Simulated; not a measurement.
# Match the bands to the compounds

SnS₂ and SnSe₂ in single layers of one structure, both calculated with the PBE functional. They differ in one element alone, S and Se, which stand in one column of the periodic table. Each panel has its zero at its own valence-band top.

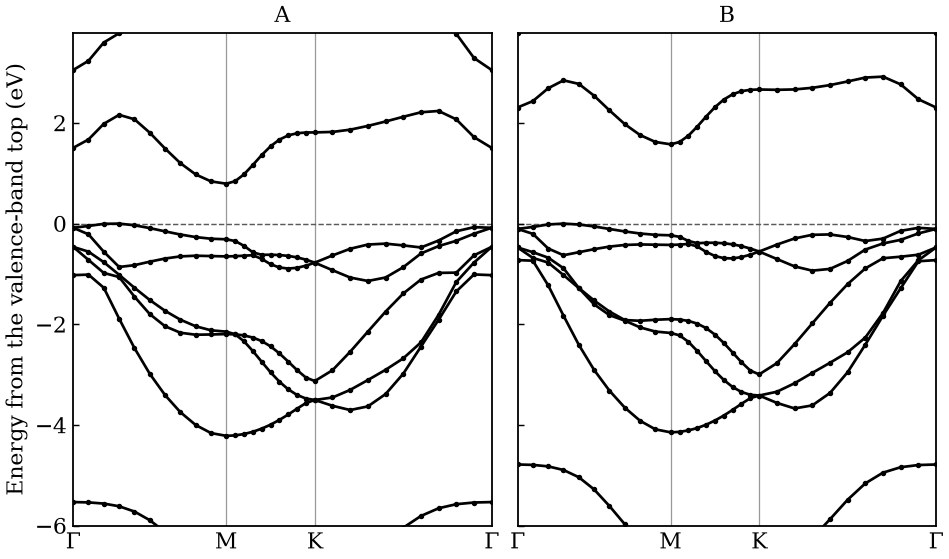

**Which panel shows which compound? The gap falls down the column in these runs.**

A is SnSe₂ and B is SnS₂.

| compound | a (Å) | gap on the path (eV) | kind | valence top | conduction bottom |
| --- | --- | --- | --- | --- | --- |
| SnS₂ | 3.70 | 1.58 | indirect | between Γ and M (about 30 % of the way from Γ) | M |
| SnSe₂ | 3.87 | 0.79 | indirect | between Γ and M (about 30 % of the way from Γ) | M |

Both gaps are indirect on this path. Spin–orbit coupling is left out, which matters most for the heaviest of them.

Measured cost of the runs behind these results (SCF and bands, PBE, 3 atoms, k-mesh 12×12×1, cutoff 420 eV), on shared hosts:

| formula | hardware | wall time |
| --- | --- | --- |
| SnS2 | 12 threads of Arm Neoverse V2 | 21 s |
| SnSe2 | 12 threads of Intel Xeon 6975P-C (Granite Rapids) | 23 s |
